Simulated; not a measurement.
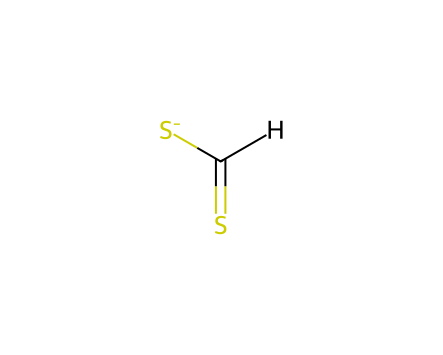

Structural formula above. The species has charge −1 and is a spin singlet. Computed geometry: PBE0-D4/def2-TZVPD optimisation. No frequency run is at hand to confirm it as a minimum.

Describe the 3D structure.

It has 4 atoms: 1 carbon, 1 hydrogen and 2 sulfur (CHS₂⁻). Its SMILES string is `S=C[S-]`. The point group is C2v. All atoms lie on one plane. Coordination: 1 C trigonal planar.

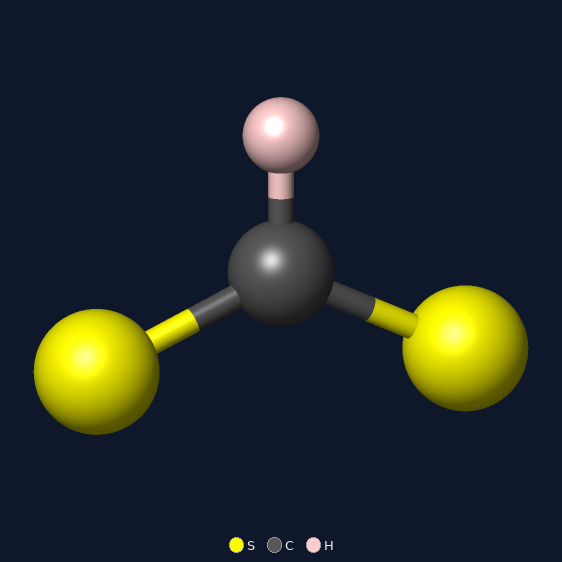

The PBE0-D4/def2-TZVPD relaxation behind this (4 atoms in its input) took 19 s on 2 threads of Intel Xeon Platinum 8259CL. The host was shared with other jobs. The program was a development build.
